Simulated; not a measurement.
# CH6AlF: geometry relaxation

- system: CH6AlF
- method: RKS B3LYP-D4/def2-SVP

The input holds or restrains some coordinates. It belongs to a series of runs on one base structure; here: pulled along the bonds that form and break, towards end A.

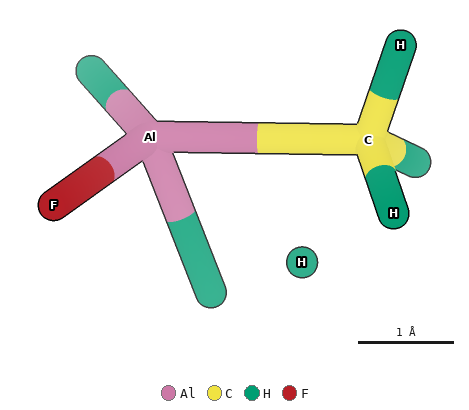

Fig. 1: The structure as given in the input (stick view, seen at a tilt). Sticks mark near contacts. Bond lengths as drawn: Al–C 2.32 Å, Al–F 1.69 Å, Al–H 1.56 to 1.86 Å and C–H 1.11 Å.

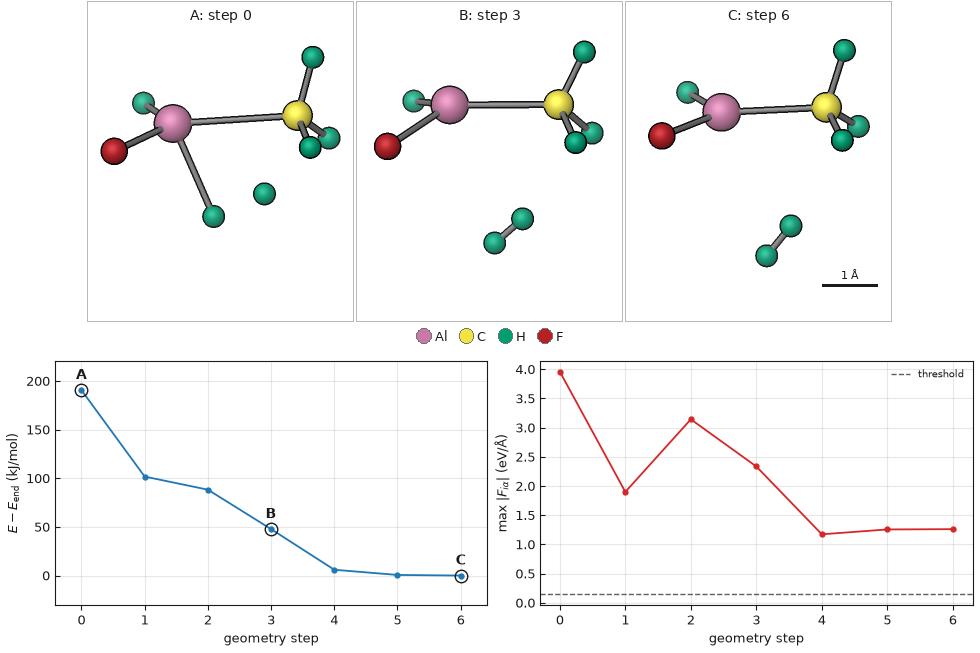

Fig. 2: Frames of the restrained relaxation (ball-and-stick view, seen at a tilt) above the curves, on which the letters mark them (the first geometry is step 0 here and step 1 in the log).

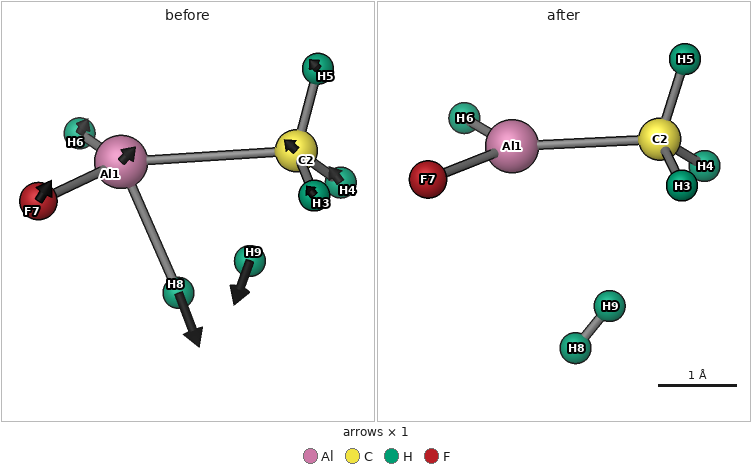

Fig. 3: Before (left) and after (right) the restrained relaxation, at one scale (ball-and-stick view, seen at a tilt). The black arrows give the displacements, at true length. H8 moves most after the best rigid fit: 0.77 Å. By element the largest moves are H 0.77 Å, F 0.33 Å, Al 0.29 Å, C 0.22 Å. Among the contacts that change: Al1–H8 1.860 → 2.757 Å, Al1–C2 2.320 → 1.961 Å, H8–H9 1.044 → 0.720 Å, Al1–F7 1.690 → 1.673 Å. New bonds form: H8–H9 (1.04 → 0.72 Å). Among the angles that change: C2–Al1–H6 120.0° → 124.3°, Al1–C2–H3 109.5° → 113.6°, H6–Al1–F7 120.0° → 116.1°. The energy falls by 190.6 kJ/mol in 6 geometry steps. Largest force component: 4 eV/Å at the start, 1.3 eV/Å at the end. (Atoms are counted from 1 in the order of the input.)

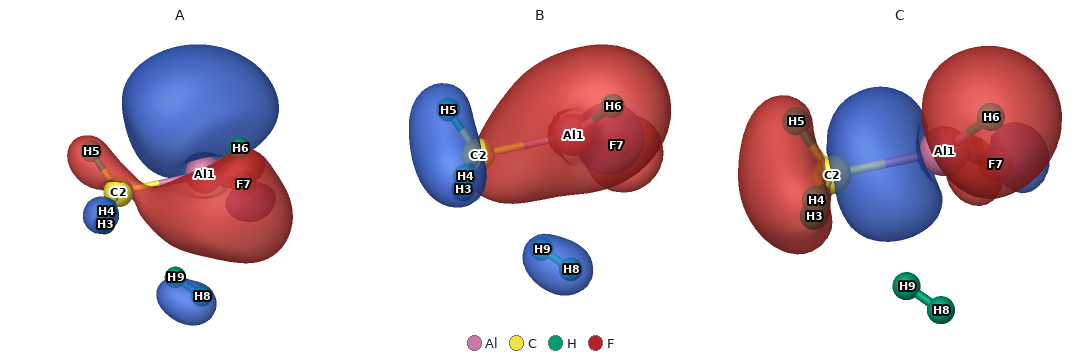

Fig. 4: Three frontier orbitals at ±0.08 Å⁻³ᐟ² (red and blue are the two phases). B is the HOMO−1 (−9.70 eV). It lies mainly on Al1 (30 %), H6 (25 %), F7 (15 %) and C2 (15 %). C is the HOMO (−7.99 eV). By Hirshfeld shares it lies mainly on C2 (35 %), Al1 (25 %) and H6 (20 %). A is the LUMO (−0.64 eV). It lies mainly on Al1 (70 %). The HOMO–LUMO gap is 7.35 eV between the orbital energies.

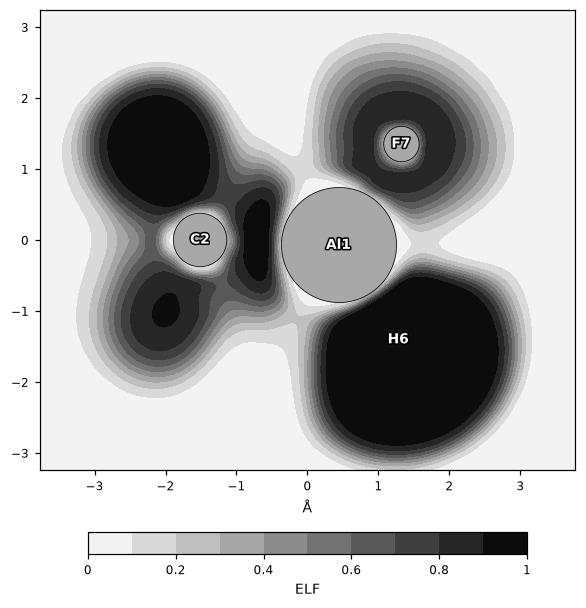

Fig. 5: ELF on the plane of atoms H6, Al1 and F7. Grey discs, where drawn, cover atomic cores. The section cuts through Al, C, H and F sites. Al–F (1.67 Å): the ELF peaks at about 0.85 in the valence shell of F, 0.6 Å from its nucleus, and is about 0.30 at the midpoint. Al–H (1.58 Å): the ELF climbs to about 1 towards the hydrogen, as it does in any bond to H.

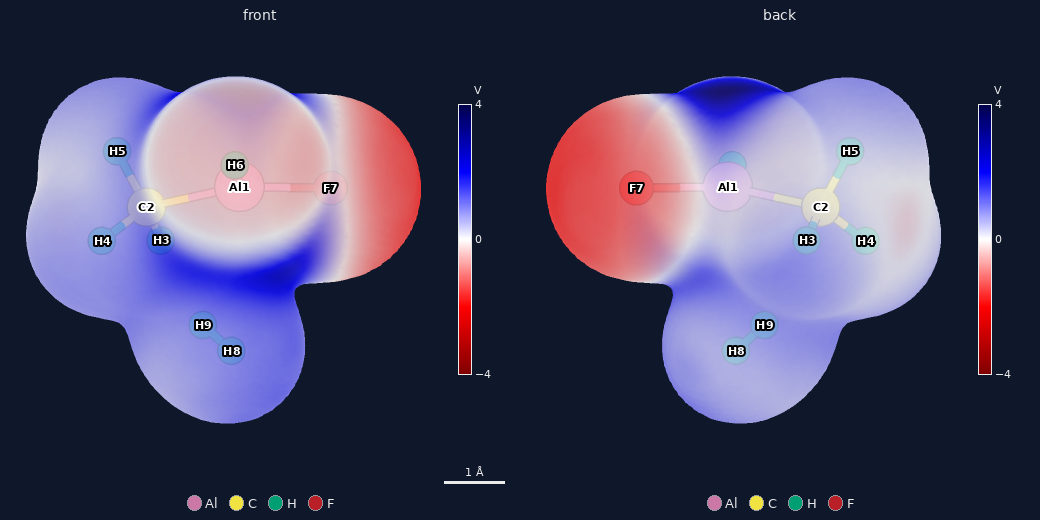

Fig. 6: The molecular electrostatic potential painted on the density surface at 0.002 e/bohr³, seen at a tilt and from behind; red is negative and blue positive.

The input that produced these results follows, with the program's output.

Input file
```yaml
crystal:
  periodic: [false, false, false]
  atoms:
    - { symbol: Al, position_ang: [0.0, 0.0, 0.0] }
    - { symbol: C, position_ang: [0.0, 0.0, 2.32] }
    - { symbol: H, position_ang: [-0.9996, -0.3092, 2.6905] }
    - { symbol: H, position_ang: [0.7676, -0.7111, 2.6905] }
    - { symbol: H, position_ang: [0.232, 1.0203, 2.6905] }
    - { symbol: H, position_ang: [1.351, 0.0, -0.78] }
    - { symbol: F, position_ang: [-1.4635, 0.0, -0.845] }
    - { symbol: H, position_ang: [-0.2382, -1.749, 0.5865] }
    - { symbol: H, position_ang: [-0.19, -1.3947, 1.5677] }
basis:
  gaussian: { orbitals: def2-SVP }
hamiltonian:
  xc: b3lyp
  dispersion: d4
relax:
  f_tol: 0.15
  max_steps: 25
  restrain:
    - { distance: [0, 7], at: 2.76, k: 30.0 }
    - { distance: [8, 1], at: 2.31, k: 30.0 }
    - { distance: [0, 1], at: 1.97, k: 30.0 }
    - { distance: [8, 7], at: 0.66, k: 30.0 }
output:
  orbitals: {}
```

Launched with:
```bash
dft run input.yaml --threads 1 --pin off --max-ram 2048MiB --backend cpu --events-out ev --progress --plain --runs-dir out
```

Output
```
The last accepted step is kept in [file] (removed where the run ends without a failure and the disk answers)
Engine: dft, aarch64-unknown-linux-gnu
Functional definition: B3LYP
  parameter a0 = 0.2
  parameter ax = 0.72
  parameter ac = 0.81
  exchange = (1 - a0 - ax)*slater_x + ax*b88_x + a0*exact_x
  correlation = (1 - ac)*vwn_rpa_c + ac*lyp_c
803 factors; integrals over basis functions are off by at most 3.3e-4 eV
mean field evaluation 1: about -10436.1782 eV, gradient 5.8e1 eV
mean field evaluation 2: about -10425.6701 eV, gradient 8.7e1 eV
mean field evaluation 4: about -10443.4630 eV, gradient 4.8e0 eV
mean field evaluation 8: about -10443.5174 eV, gradient 2.0e-2 eV
mean field -10443.51740412 eV, -383.7921857312 hartree, gradient 1.5e-5 eV, S^2 0.000000; 0 other end points of the search recorded, 0 dependent functions left out
the calculation of the forces begins
reference -10443.51764794 eV, -383.7921946913 hartree; 17, 17 occupied and 59, 59 virtual orbitals, 803 factors
relax step   1: F+E_penalty+E_count = -10443.72548158 eV  Δ(F+E_penalty+E_count) = +0.000e0 eV  max|allowed force component| = 3.960e0 eV/Å  E_restraint = 23.84890020 eV  max|allowed force component, restraints' pulls added| = 2.489e1 eV/Å  Δτ_max = 0.0000 Å  (23 SCF iters, accepted)
  distance Al 0 - H 7 = 1.8600 Å
  distance H 8 - C 1 = 1.5960 Å
  distance Al 0 - C 1 = 2.3200 Å
  distance H 8 - H 7 = 1.0443 Å
these checks for a lower state are left out or cut short: starts, cluster_reference, orbital_swaps, neighbouring_geometries, increment
803 factors; integrals over basis functions are off by at most 3.6e-4 eV
mean field evaluation 16: about -10444.4471 eV, gradient 5.5e-1 eV
mean field -10444.45562026 eV, -383.8266645383 hartree, gradient 4.7e-6 eV, S^2 0.000000; 0 other end points of the search recorded, 0 dependent functions left out
the calculation of the forces begins
reference -10444.45585991 eV, -383.8266733452 hartree; 17, 17 occupied and 59, 59 virtual orbitals, 803 factors
relax step   2: F+E_penalty+E_count = -10444.64646236 eV  Δ(F+E_penalty+E_count) = -9.210e-1 eV  max|allowed force component| = 1.900e0 eV/Å  E_restraint = 9.93604507 eV  max|allowed force component, restraints' pulls added| = 1.563e1 eV/Å  Δτ_max = 0.1944 Å  (31 SCF iters, accepted)
  distance Al 0 - H 7 = 2.1754 Å
  distance H 8 - C 1 = 1.8425 Å
  distance Al 0 - C 1 = 2.2451 Å
  distance H 8 - H 7 = 0.8223 Å
these checks for a lower state are left out or cut short: starts, cluster_reference, orbital_swaps, neighbouring_geometries, increment
803 factors; integrals over basis functions are off by at most 4.2e-4 eV
mean field -10444.59606037 eV, -383.8318256171 hartree, gradient 1.3e-5 eV, S^2 0.000000; 0 other end points of the search recorded, 0 dependent functions left out
the calculation of the forces begins
reference -10444.59629771 eV, -383.8318343391 hartree; 17, 17 occupied and 59, 59 virtual orbitals, 803 factors
relax step   3: F+E_penalty+E_count = -10444.78605487 eV  Δ(F+E_penalty+E_count) = -1.396e-1 eV  max|allowed force component| = 3.143e0 eV/Å  E_restraint = 2.51377349 eV  max|allowed force component, restraints' pulls added| = 9.730e0 eV/Å  Δτ_max = 0.1946 Å  (26 SCF iters, accepted)
  distance Al 0 - H 7 = 2.4596 Å
  distance H 8 - C 1 = 2.0915 Å
  distance Al 0 - C 1 = 2.1376 Å
  distance H 8 - H 7 = 0.6985 Å
these checks for a lower state are left out or cut short: starts, cluster_reference, orbital_swaps, neighbouring_geometries, increment
803 factors; integrals over basis functions are off by at most 4.3e-4 eV
mean field evaluation 32: about -10445.0178 eV, gradient 1.0e-1 eV
mean field -10445.01790113 eV, -383.8473279793 hartree, gradient 2.0e-5 eV, S^2 0.000000; 0 other end points of the search recorded, 0 dependent functions left out
the calculation of the forces begins
reference -10445.01814054 eV, -383.8473367772 hartree; 17, 17 occupied and 59, 59 virtual orbitals, 803 factors
relax step   4: F+E_penalty+E_count = -10445.20623476 eV  Δ(F+E_penalty+E_count) = -4.202e-1 eV  max|allowed force component| = 2.336e0 eV/Å  E_restraint = 0.23984848 eV  max|allowed force component, restraints' pulls added| = 3.771e0 eV/Å  Δτ_max = 0.1943 Å  (26 SCF iters, accepted)
  distance Al 0 - H 7 = 2.6687 Å
  distance H 8 - C 1 = 2.2497 Å
  distance Al 0 - C 1 = 2.0222 Å
  distance H 8 - H 7 = 0.6959 Å
these checks for a lower state are left out or cut short: starts, cluster_reference, orbital_swaps, neighbouring_geometries, increment
803 factors; integrals over basis functions are off by at most 4.0e-4 eV
mean field -10445.45158169 eV, -383.8632654458 hartree, gradient 1.0e-5 eV, S^2 0.000000; 0 other end points of the search recorded, 0 dependent functions left out
the calculation of the forces begins
reference -10445.45182311 eV, -383.8632743178 hartree; 17, 17 occupied and 59, 59 virtual orbitals, 803 factors
relax step   5: F+E_penalty+E_count = -10445.63944815 eV  Δ(F+E_penalty+E_count) = -4.332e-1 eV  max|allowed force component| = 1.174e0 eV/Å  E_restraint = 0.06851645 eV  max|allowed force component, restraints' pulls added| = 6.566e-1 eV/Å  Δτ_max = 0.2000 Å  (27 SCF iters, accepted)
  distance Al 0 - H 7 = 2.7329 Å
  distance H 8 - C 1 = 2.3122 Å
  distance Al 0 - C 1 = 1.9712 Å
  distance H 8 - H 7 = 0.7219 Å
these checks for a lower state are left out or cut short: starts, cluster_reference, orbital_swaps, neighbouring_geometries, increment
803 factors; integrals over basis functions are off by at most 4.0e-4 eV
mean field -10445.50695763 eV, -383.8653004739 hartree, gradient 1.2e-5 eV, S^2 0.000000; 0 other end points of the search recorded, 0 dependent functions left out
the calculation of the forces begins
reference -10445.50719842 eV, -383.8653093227 hartree; 17, 17 occupied and 59, 59 virtual orbitals, 803 factors
relax step   6: F+E_penalty+E_count = -10445.69476387 eV  Δ(F+E_penalty+E_count) = -5.532e-2 eV  max|allowed force component| = 1.257e0 eV/Å  E_restraint = 0.05985237 eV  max|allowed force component, restraints' pulls added| = 2.127e-1 eV/Å  Δτ_max = 0.1484 Å  (25 SCF iters, accepted)
  distance Al 0 - H 7 = 2.7558 Å
  distance H 8 - C 1 = 2.3239 Å
  distance Al 0 - C 1 = 1.9641 Å
  distance H 8 - H 7 = 0.7212 Å
these checks for a lower state are left out or cut short: starts, cluster_reference, orbital_swaps, neighbouring_geometries, increment
803 factors; integrals over basis functions are off by at most 4.0e-4 eV
mean field -10445.51357992 eV, -383.8655438386 hartree, gradient 8.3e-5 eV, S^2 0.000000; 0 other end points of the search recorded, 0 dependent functions left out
the calculation of the forces begins
reference -10445.51382089 eV, -383.8655526940 hartree; 17, 17 occupied and 59, 59 virtual orbitals, 803 factors
relax step   7: F+E_penalty+E_count = -10445.70126437 eV  Δ(F+E_penalty+E_count) = -6.501e-3 eV  max|allowed force component| = 1.262e0 eV/Å  E_restraint = 0.05766289 eV  max|allowed force component, restraints' pulls added| = 6.895e-2 eV/Å  Δτ_max = 0.0506 Å  (23 SCF iters, accepted)
  distance Al 0 - H 7 = 2.7573 Å
  distance H 8 - C 1 = 2.3232 Å
  distance Al 0 - C 1 = 1.9605 Å
  distance H 8 - H 7 = 0.7198 Å
803 factors; integrals over basis functions are off by at most 4.0e-4 eV
mean field evaluation 64: about -10445.5131 eV, gradient 3.6e-1 eV
mean field -10445.51357992 eV, -383.8655438386 hartree, gradient 8.3e-5 eV, S^2 0.000000; 1 other end points of the search recorded, 0 dependent functions left out
the calculation of the forces begins
reference -10445.51382089 eV, -383.8655526940 hartree; 17, 17 occupied and 59, 59 virtual orbitals, 803 factors
Total energy: -10445.70150534 eV, -383.8724499705 hartree
Atom 0 at     0.046655     0.184980     0.212886 Å, force    -0.049841    -0.064545     0.265015 eV/Å
Atom 1 at     0.001990     0.166970     2.172844 Å, force     0.066424     0.318531    -0.064638 eV/Å
Atom 2 at    -0.958027    -0.180469     2.589348 Å, force     0.022232     0.004306    -0.037500 eV/Å
Atom 3 at     0.808009    -0.486828     2.548351 Å, force    -0.007340     0.004394     0.056653 eV/Å
Atom 4 at     0.197488     1.169242     2.594998 Å, force    -0.013580     0.013161    -0.008955 eV/Å
Atom 5 at     1.370144     0.193965    -0.644921 Å, force    -0.002832    -0.016291    -0.035786 eV/Å
Atom 6 at    -1.386689     0.255483    -0.646350 Å, force     0.003877     0.025705    -0.008972 eV/Å
Atom 7 at    -0.357497    -2.479090     0.797855 Å, force    -0.214100    -1.225301    -1.262133 eV/Å
Atom 8 at    -0.262774    -1.967953     1.295690 Å, force     0.195159     0.940041     1.096315 eV/Å
Dipole moment:     0.205363    -0.077336     0.301515 e Å
```

Trajectory as extended XYZ (Å, eV, eV/Å), 7 frames, from step=1 to step=7
```
9
Properties=species:S:1:pos:R:3:forces:R:3 step=1 energy=-10443.72548
Al    0.0000    0.0000    0.0000   -0.6322  -0.7867   2.3323
C     0.0000    0.0000    2.3200   -0.1470   1.2547  -1.3448
H    -0.9996   -0.3092    2.6905    0.1591   0.2561   0.0976
H     0.7676   -0.7111    2.6905    0.0791   0.3088   0.1422
H     0.2320    1.0203    2.6905   -0.0317  -0.3409   0.2420
H     1.3510    0.0000   -0.7800    0.1021   0.1097  -0.0153
F    -1.4635    0.0000   -0.8450    0.4198   0.3644   0.3379
H    -0.2382   -1.7490    0.5865    0.0725  -0.5654   2.1681
H    -0.1900   -1.3947    1.5677   -0.0216  -0.6006  -3.9600
9
Properties=species:S:1:pos:R:3:forces:R:3 step=2 energy=-10444.64646
Al    0.0086    0.1520    0.0460   -0.7362  -0.9902   1.8670
C     0.0094    0.0850    2.2901   -0.4248  -1.2888  -1.2784
H    -0.9884   -0.2980    2.6857    0.7369   0.7121  -0.4849
H     0.7594   -0.6934    2.6839   -0.4881   1.1287  -0.6555
H     0.2360    1.0381    2.7011    0.2334   1.1744   0.9003
H     1.3504    0.0029   -0.7778   -0.1033   0.1884   0.0272
F    -1.4506    0.0044   -0.8357    0.8879   0.3900   0.6293
H    -0.2580   -1.9058    0.6991   -0.0076  -0.1971   0.8951
H    -0.2076   -1.5290    1.4283   -0.0982  -1.1175  -1.8999
9
Properties=species:S:1:pos:R:3:forces:R:3 step=3 energy=-10444.78606
Al    0.0152    0.2996    0.1112   -0.7377  -1.7952   0.6654
C     0.0163    0.1689    2.2449   -0.7228  -3.1432  -0.7544
H    -0.9686   -0.2785    2.6676    0.9661   1.1305  -0.8030
H     0.7440   -0.6621    2.6595   -0.6338   1.6505  -1.0890
H     0.2419    1.0726    2.7219    0.3454   1.7638   1.1705
H     1.3429    0.0079   -0.7738   -0.3647   0.4814   0.3004
F    -1.4253    0.0128   -0.8173    1.2250   0.6834   1.0015
H    -0.2769   -2.0571    0.7518   -0.2462  -1.6712  -2.4501
H    -0.2303   -1.7077    1.3548    0.1688   0.9001   1.9587
9
Properties=species:S:1:pos:R:3:forces:R:3 step=4 energy=-10445.20623
Al    0.0328    0.3336    0.1804   -0.7739  -1.6034  -0.1764
C     0.0122    0.2150    2.1990   -0.3105  -1.9525   0.3455
H    -0.9503   -0.2281    2.6265    0.5517   0.8983  -0.6751
H     0.7350   -0.5976    2.6001   -0.3858   1.2459  -0.9086
H     0.2449    1.1137    2.7455    0.0986   0.7735   0.4497
H     1.3122    0.0483   -0.7427   -0.0874   0.4603   0.2728
F    -1.3842    0.0616   -0.7698    0.9462   0.6250   0.9459
H    -0.3003   -2.2498    0.7610   -0.2628  -1.7526  -2.3357
H    -0.2429   -1.8404    1.3209    0.2238   1.3055   2.0820
9
Properties=species:S:1:pos:R:3:forces:R:3 step=5 energy=-10445.63945
Al    0.0405    0.2112    0.2271   -0.5134  -0.2722  -0.1915
C     0.0147    0.2092    2.1982   -0.1638  -0.5974   0.0761
H    -0.9749   -0.1524    2.5699    0.3637   0.2206  -0.1251
H     0.7759   -0.5387    2.5502   -0.3133   0.4677  -0.1607
H     0.2378    1.1526    2.7087    0.0521   0.2465   0.0029
H     1.3339    0.1503   -0.6686    0.0932   0.0858   0.0238
F    -1.3864    0.1305   -0.6907    0.4930   0.1714   0.5026
H    -0.3842   -2.4276    0.7976   -0.3921  -1.1740  -1.0785
H    -0.1982   -1.8789    1.2283    0.3807   0.8517   0.9505
9
Properties=species:S:1:pos:R:3:forces:R:3 step=6 energy=-10445.69476
Al    0.0379    0.2010    0.2076   -0.0408  -0.1600   0.4171
C    -0.0008    0.1667    2.1710    0.1474   0.4213  -0.1466
H    -0.9588   -0.1680    2.5972   -0.0092  -0.0269  -0.0043
H     0.8074   -0.4996    2.5212   -0.0482  -0.0063   0.0627
H     0.2239    1.1614    2.5987   -0.0412  -0.0044  -0.0059
H     1.3761    0.2243   -0.6166    0.0446   0.0143  -0.1115
F    -1.3860    0.2089   -0.6660   -0.0312   0.0559  -0.0368
H    -0.3755   -2.4603    0.7915   -0.2440  -1.1240  -1.2572
H    -0.2650   -1.9780    1.3162    0.2226   0.8300   1.0824
9
Properties=species:S:1:pos:R:3:forces:R:3 step=7 energy=-10445.70126
Al    0.0467    0.1850    0.2129   -0.0498  -0.0645   0.2650
C     0.0020    0.1670    2.1728    0.0664   0.3185  -0.0646
H    -0.9580   -0.1805    2.5893    0.0222   0.0043  -0.0375
H     0.8080   -0.4868    2.5484   -0.0073   0.0044   0.0567
H     0.1975    1.1692    2.5950   -0.0136   0.0132  -0.0090
H     1.3701    0.1940   -0.6449   -0.0028  -0.0163  -0.0358
F    -1.3867    0.2555   -0.6463    0.0039   0.0257  -0.0090
H    -0.3575   -2.4791    0.7979   -0.2141  -1.2253  -1.2621
H    -0.2628   -1.9680    1.2957    0.1952   0.9400   1.0963
```

Results in brief

```json
{"quantity": "outcome", "value": "converged under the restraints of the input"}
{"quantity": "total energy", "value": "−10445.7015 eV"}
{"quantity": "mean-field energy", "value": "−10445.5138 eV"}
{"quantity": "largest force (length of the vector) at the end, held atoms and coordinates included", "value": "1.772 eV/Å"}
{"quantity": "hardware", "value": "1 thread of Arm Neoverse V2, 24 GiB of memory available, shared host"}
{"quantity": "wall time", "value": "17 s"}
{"quantity": "peak memory", "value": "0.14 GiB"}
```
